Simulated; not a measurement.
RbCdCO₃F: single-point calculation

System: RbCdCO₃F (P-6m2, 7 atoms in the cell).
Method: DFT, PBE, plane waves, PAW, no spin polarisation.

The structure was built on a prototype by a generator; it need not be a known phase. The geometry comes from this level: r2SCAN (a point of a series of volumes). Figures and captions count atoms from 1; the log counts them from 0 in places.

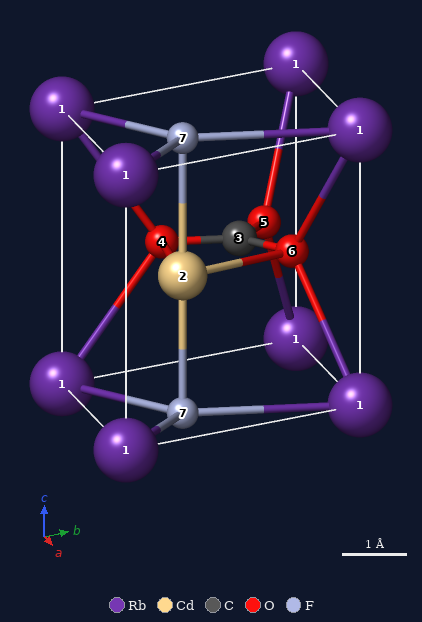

**Figure 1.** The input geometry (ball-and-stick view of the cell of the calculation, seen slightly off an axis; atoms are numbered from 1 in the order of the input).

## The input
```yaml
crystal:
  lattice:
    - [4.9448636753, 0.0, 0.0]
    - [-2.4724318377, 4.2823775611, 0.0]
    - [0.0, 0.0, 4.4378612927]
  atoms:
    - { symbol: Rb, position: [0.0, 0.0, 0.0] }
    - { symbol: Cd, position: [0.6666666667, 0.3333333333, 0.5] }
    - { symbol: C, position: [0.3333333333, 0.6666666667, 0.5] }
    - { symbol: O, position: [0.1877270722, 0.3754541444, 0.5] }
    - { symbol: O, position: [0.1877270722, 0.8122729278, 0.5] }
    - { symbol: O, position: [0.6245458556, 0.8122729278, 0.5] }
    - { symbol: F, position: [0.6666666667, 0.3333333333, 0.0] }
kpoints:
  mp_grid: { grid: [3, 3, 3] }
hamiltonian:
  xc: pbe
scf:
  occupations: { method: fermi_dirac, width: 0.02 }
  n_extra_bands: 5
output:
  forces: true
  stress: true
  eigenvalues: true
basis:
  ecutwfc: 260
```

Run on 2 threads of Intel Xeon (Granite Rapids), 32 GiB of memory available, shared host.

Command:
```bash
dft run input.yaml --threads 2 --pin off --max-ram 3686MiB --backend cpu --events-out ev --progress --plain --runs-dir out
```

## The program's output
```
Warning: basis.ecutwfc = 260 eV is below the records' recommended 420 eV, and the density's cutoff is lower with it unless basis.ecutrho_ratio is high enough to keep the records' density cutoff: compare with a run at a higher cutoff
scf.n_extra_bands = 5 over 29 filled bands (N_el = 58.0): the run solves 34 bands
Engine: dft, x86_64-unknown-linux-gnu
Pseudopotentials: kind: paw
Pseudopotential: Rb, paw, valence charge 9, recommended cutoff 420 eV (normal), Rb.paw
Pseudopotential: Cd, paw, valence charge 20, recommended cutoff 420 eV (normal), Cd.paw
Pseudopotential: C, paw, valence charge 4, recommended cutoff 420 eV (normal), C.paw
Pseudopotential: O, paw, valence charge 6, recommended cutoff 420 eV (normal), O.paw
Pseudopotential: F, paw, valence charge 7, recommended cutoff 420 eV (normal), F.paw
Functional definition: PBE
  parameter kappa = 0.804
  parameter beta = 0.06672455060314922
  exchange = pbe_x(kappa = kappa, mu = beta*pi^2/3)
  correlation = pbe_c(beta = beta)
Crystal: 7 atoms, lattice volume = 93.975 Å³
Basis set: ecut = 260 eV, 887 PW (Γ), exchange–correlation on 54×54×48 points (8 copies of the dense FFT grid, shifted against one another)
Bands: 34, of which v1, the nominal top of the filled ones, is band 29 counted from 1 (28 counted from 0)
Symmetry: 12 space group operations
Space group: P-6m2 (ITA 187), of the structure as read, at distance tolerance 4.5e-5 Å
k-points: 6 of 27 (time reversal used)
Non-local potential: Rb, projectors of the file, l = 0: 3, l = 1: 2, l = 2: 2
Non-local potential: Cd, projectors of the file, l = 0: 3, l = 1: 2, l = 2: 2, l = 3: 1
Non-local potential: C, projectors of the file, l = 0: 2, l = 1: 2, l = 2: 1
Non-local potential: O, projectors of the file, l = 0: 2, l = 1: 2, l = 2: 1
Non-local potential: F, projectors of the file, l = 0: 2, l = 1: 2, l = 2: 1
PAW form: soft (Blöchl's): semilocal exchange-correlation on the pseudo side does not see the compensation charge
PAW one-centre angular grid: Rb, 110 points (default); XC on 64 Gauss nodes
PAW one-centre angular grid: Cd, 590 points (default); XC on 64 Gauss nodes
PAW one-centre angular grid: C, 110 points (default); XC on 64 Gauss nodes
PAW one-centre angular grid: O, 110 points (default); XC on 64 Gauss nodes
PAW one-centre angular grid: F, 110 points (default); XC on 64 Gauss nodes
Initial density: superposition of atomic densities (neutral atoms: chi_scale 0, normalization atom), corrected by the library's trained network
Initial wavefunctions: pseudopotential atomic-orbital guess
Functional: x = pbe(κ = 0.804, μ = 0.2195149727645171), c = pbe(β = 0.06672455060314922)
SCF iter   1: F=—  HF=-14276.867591 eV  |F-HF|=—  |Δ(HF+E_count)|=         —  Δρ=4.96e-2  dr2=6.66e-1  ethr=1.77e-3  ⟨swp⟩=6.3  Hψ=816  notcnv=0
preconditioner: auto → Resta (q_TF=auto, 2.517 Å⁻¹)  ε∞=4.1  [insulator: Δε(μ)=1.890 eV  Ē_g=15.425 eV  σ=0.020 eV  W_gap=1.00  n_scr=20 (ndim 8)  ℏωp=27.1 eV  f_vac=0.105  D(μ)=0.00/eV (n_scr^D=0)  ε∞_Penn≈4.1]
SCF iter   2: F=—  HF=-14276.680178 eV  |F-HF|=—  |Δ(HF+E_count)|=   1.87e-1  Δρ=1.68e-2  dr2=6.74e-2  ethr=1.15e-3  ⟨swp⟩=2.0  Hψ=414  notcnv=0  defer=6
SCF iter   3: F=—  HF=-14276.686539 eV  |F-HF|=—  |Δ(HF+E_count)|=   6.36e-3  Δρ=8.12e-3  dr2=1.33e-2  ethr=1.16e-4  ⟨swp⟩=2.0  Hψ=266  notcnv=0  defer=6
SCF iter   4: F=—  HF=-14276.690236 eV  |F-HF|=—  |Δ(HF+E_count)|=   3.70e-3  Δρ=1.35e-3  dr2=9.86e-4  ethr=2.30e-5  ⟨swp⟩=2.0  Hψ=326  notcnv=0  defer=6
SCF iter   5: F=—  HF=-14276.690083 eV  |F-HF|=—  |Δ(HF+E_count)|=   1.54e-4  Δρ=3.04e-4  dr2=7.75e-5  ethr=1.70e-6  ⟨swp⟩=2.0  Hψ=329  notcnv=0  defer=6
SCF iter   6: F=—  HF=-14276.691599 eV  |F-HF|=—  |Δ(HF+E_count)|=   1.52e-3  Δρ=9.62e-5  dr2=9.65e-6  ethr=1.34e-7  ⟨swp⟩=2.0  Hψ=339  notcnv=0  defer=6
SCF iter   7: F=—  HF=-14276.691600 eV  |F-HF|=—  |Δ(HF+E_count)|=   1.14e-6  Δρ=2.75e-5  dr2=1.09e-6  ethr=1.66e-8  ⟨swp⟩=2.0  Hψ=311  notcnv=0  defer=6
SCF iter   8: F=-14276.691600 eV  HF=-14276.691600 eV  |F-HF|=1.53e-8  |Δ(HF+E_count)|=   3.92e-8  Δρ=9.21e-6  dr2=8.89e-8  ethr=1.72e-10  ⟨swp⟩=8.3  Hψ=1046  notcnv=0
SCF 1 converged in 8 iterations: F = -14276.691600 eV  dr2 = 8.89e-8
  greatest PAW one-centre occupation: 1.014 electrons in one spin orbital (limit 2), on the Cd atom at site 1 (counted from 0), in its partial waves of l = 2
SCF converged after 8 iterations
Free energy (F): -14276.691600 eV
Harris-Foulkes:  -14276.691600 eV  (|F-HF|=1.53e-8)
Internal energy: -14276.691600 eV  (E = F + TS)
E sigma→0 (E₀):  -14276.691600 eV
Fermi energy:    7.584106 eV
--- Per-component energies (eV) ---
  E_band       = -613.332912
  E_kinetic    = 1575.579598
  E_local      = -6359.959017  (includes V_loc(G=0)·N_el)
  E_nonlocal   = 419.628984
  E_hartree    = 2662.758329
  E_xc         = -669.374821
  E_vxc        = -819.437614  (∫ρ·V_xc dr)
  E_paw        = -7469.342314  (= ΣΔE_a)
  E_vpaw       = -754.699287  (= ΣTr[D̂ρ^β])
  E_aug_tail   = 0.049991  (compensation charges beyond the density's cutoff)
  E_ewald      = -4436.032351
  E_smearing   = -0.000000  (= −TS)
  E_closure    = 0.000000  (closes the sum)
  Σ components = -14276.691600   (vs F -14276.691600, Δ=0.00e0)
--- Forces (eV/Å), atoms counted from 1 ---
  atom   1  Rb    -0.00000000     0.00000000     0.00000000
  atom   2  Cd     0.00000000     0.00000000     0.00000000
  atom   3  C     -0.00000000     0.00000000     0.00000000
  atom   4  O      0.00000000    -2.88950969     0.00000000
  atom   5  O     -2.50238880     1.44475485     0.00000000
  atom   6  O      2.50238880     1.44475485     0.00000000
  atom   7  F      0.00000000    -0.00000000     0.00000000
  max |Σ_I F_I| component: 9.25e-18 eV/Å
--- Stress (GPa, compression-positive) ---
       17.660818      -0.000000       0.000000
       -0.000000      17.660818       0.000000
        0.000000       0.000000       7.364060
  P = ⅓ Tr σ = 14.2286 GPa (142.286 kbar)
--- Band table (eV; the first three rows and the last of 6) ---
  k-point 0: bands = ["-94.3892", "-55.3905", "-55.3889", "-55.3889", "-17.5357", "-16.2555", "-15.6220", "-12.7788", "-12.7788", "-1.9762", "-1.8730", "-1.8730", "-1.8494", "-0.0718", "-0.0718", "-0.0348", "-0.0348", "0.3917", "0.6998", "0.6998", "0.9073", "2.4288", "3.3024", "3.3024", "4.6877", "4.6877", "4.8187", "4.8187", "6.5156", "8.6317", "12.9942", "13.1486", "15.6886", "15.6886"]
  k-point 1: bands = ["-94.3911", "-55.3959", "-55.3959", "-55.3908", "-17.4715", "-16.3286", "-15.5797", "-12.7801", "-12.7801", "-3.0010", "-1.8240", "-1.8240", "-0.9685", "-0.2072", "-0.2015", "-0.2015", "-0.1248", "-0.1248", "0.5196", "0.5196", "0.5379", "3.2094", "3.5258", "3.5258", "4.4796", "4.4796", "5.0579", "5.0579", "6.4860", "10.0706", "12.5118", "13.2416", "15.9551", "15.9551"]
  k-point 2: bands = ["-94.3900", "-55.3934", "-55.3902", "-55.3896", "-17.4747", "-16.2682", "-15.6601", "-12.8453", "-12.7794", "-2.0269", "-1.8589", "-1.8511", "-1.1021", "-0.5408", "-0.4458", "-0.1744", "-0.0972", "0.1959", "0.7325", "1.0632", "1.1629", "2.3523", "3.3031", "3.3898", "3.6616", "4.4758", "4.8613", "5.1503", "6.4503", "10.3347", "12.9333", "13.0295", "16.0516", "16.3414"]
  k-point 5: bands = ["-94.3891", "-55.3898", "-55.3898", "-55.3878", "-17.4178", "-16.2654", "-15.6217", "-12.9007", "-12.7928", "-2.3076", "-2.1622", "-1.7106", "-0.8507", "-0.6712", "-0.6098", "-0.2184", "-0.2171", "-0.1161", "0.7846", "0.7993", "1.4209", "1.8835", "3.5550", "3.8357", "4.6636", "4.8057", "4.9448", "5.0392", "6.1335", "12.2354", "13.0072", "14.0310", "14.5015", "15.3012"]
```

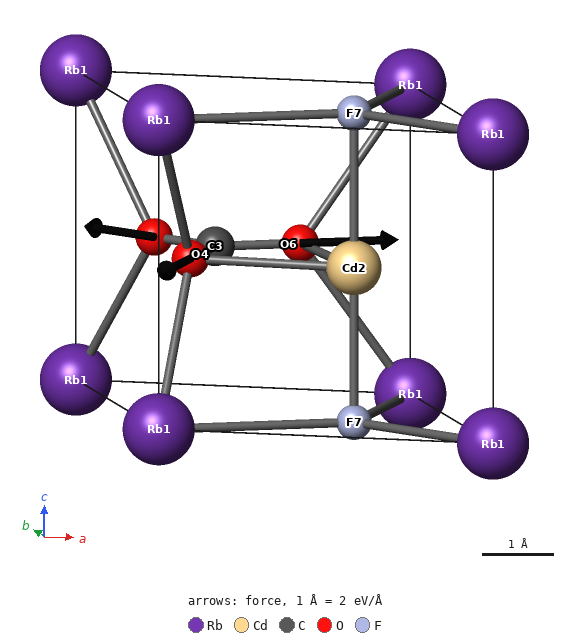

**Figure 2.** Forces on the atoms as black arrows (ball-and-stick view of the cell of the calculation, seen slightly off an axis; atoms are numbered from 1 in the order of the input). The largest act on all 3 O atoms (2.89 eV/Å). The geometry is not a stationary point of this energy.

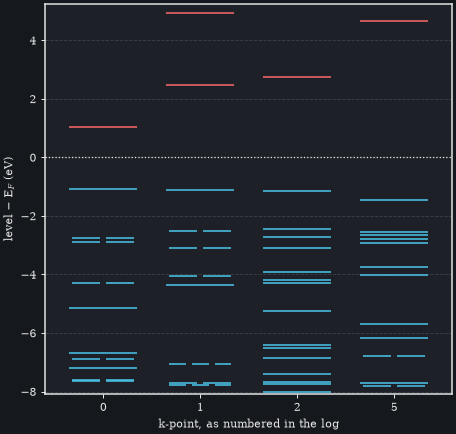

**Figure 3.** Kohn–Sham levels near the Fermi level (dotted) at the few k-points that the log prints; levels within 0.02 eV of each other stand side by side. Among these points the highest filled and lowest empty levels are 2.12 eV apart, which is the gap on the mesh.

## Summary

| quantity | value |
| --- | --- |
| outcome | converged |
| space group (tolerance 0.01 Å) | P-6m2 (187) |
| electrons treated | 58 |
| free energy | −14276.6916 eV |
| Fermi energy | 7.584 eV |
| gap on the k-point mesh | 2.12 eV |
| pressure | 14.23 GPa |
| largest force (length of the vector) | 2.890 eV/Å |
| wall time | 0.75 s (CPU time 1.2 s) |
| peak memory | 0.36 GiB |

## Notes

Warnings of the run: the cutoff is below the recommended one.
